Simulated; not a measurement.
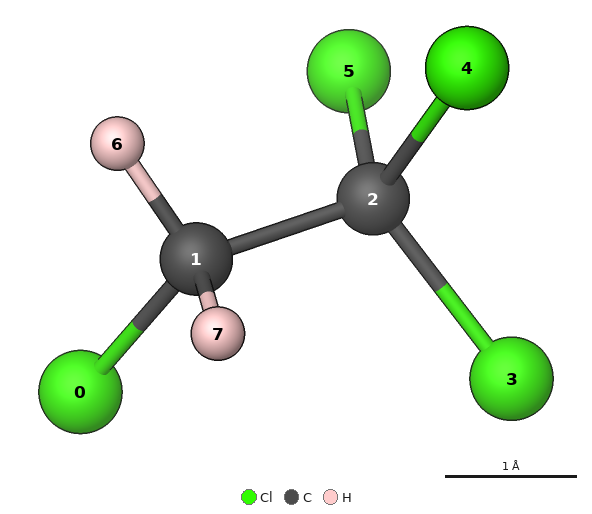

Starting geometry of the run. Atoms are numbered from 0, in the order of the input.

Input:

```yaml
crystal:
  periodic: [false, false, false]
  atoms:
    - {symbol: Cl, position_ang: [-0.884098, -1.532863, 1.256277]}
    - {symbol: C, position_ang: [0.331269, -0.667039, 0.318991]}
    - {symbol: C, position_ang: [-0.197925, 0.606878, -0.323118]}
    - {symbol: Cl, position_ang: [-1.504093, 0.253212, -1.454599]}
    - {symbol: Cl, position_ang: [1.170058, 1.316355, -1.209514]}
    - {symbol: Cl, position_ang: [-0.755671, 1.750296, 0.898733]}
    - {symbol: H, position_ang: [1.151411, -0.400977, 0.983562]}
    - {symbol: H, position_ang: [0.689050, -1.325852, -0.470333]}
basis:
  gaussian: {orbitals: "6-31G*"}
hamiltonian: {xc: {name: BLYP}}
md: {timestep: 1 fs, n_steps: 50, ensemble: nvt_nose_hoover, temperature: 1500, initial_velocities: maxwell_boltzmann, seed: 891}
```

It was started with:

```sh
dft run in.yaml --threads 4 --pin off --events-out ev --progress --plain --max-ram 10444MiB
```

Result (its end):

```
mean field -52192.64118174 eV, -1918.0441859859 hartree, gradient 1.3e-5 eV, S^2 0.000000; 0 other end points of the search recorded, 0 dependent functions left out
the calculation of the forces begins
reference -52192.64149525 eV, -1918.0441975076 hartree; 41, 41 occupied and 69, 69 virtual orbitals, 1322 factors
1322 factors; their error is unknown
mean field -52192.64118174 eV, -1918.0441859859 hartree, gradient 1.3e-5 eV, S^2 0.000000; 1 other end points of the search recorded, 0 dependent functions left out
the calculation of the forces begins
reference -52192.64149525 eV, -1918.0441975076 hartree; 41, 41 occupied and 69, 69 virtual orbitals, 1322 factors
md step    50: t =    50.00 fs  T =   757.9 K  F+E_penalty+E_count = -52192.64118174 eV  E_kin = 0.587828 eV  conserved = -52192.10809044 eV  (50 SCF iters)
Total energy: -52192.64149525 eV, -1918.0441975076 hartree
Atom 0 at    -1.013021    -1.653025     1.393629 Å, force     0.492297     0.752799    -1.199234 eV/Å
Atom 1 at     0.232446    -0.670245     0.324063 Å, force     2.651135     0.110796     3.176349 eV/Å
Atom 2 at    -0.190311     0.637382    -0.345849 Å, force     0.058886     0.074337     0.757857 eV/Å
Atom 3 at    -1.484100     0.204668    -1.469754 Å, force    -0.499957     0.306463    -0.751928 eV/Å
Atom 4 at     1.296566     1.509399    -1.383634 Å, force    -1.030594    -0.976956     1.019303 eV/Å
Atom 5 at    -0.739751     1.719853     0.951901 Å, force    -0.124427     0.929791     0.013580 eV/Å
Atom 6 at     1.116232    -0.597172     1.141984 Å, force    -1.796000     0.532070    -1.916585 eV/Å
Atom 7 at     0.632934    -1.240257    -0.462118 Å, force     0.248660    -1.729299    -1.099341 eV/Å
Dipole moment:     0.168338    -0.119295     0.005541 e Å
```

Self-consistency was reached.

The run behind this (8 atoms in its input) needed 70 s (wall time) on 4 threads of Arm Neoverse V1. The host was shared with other jobs. The program was a development build.
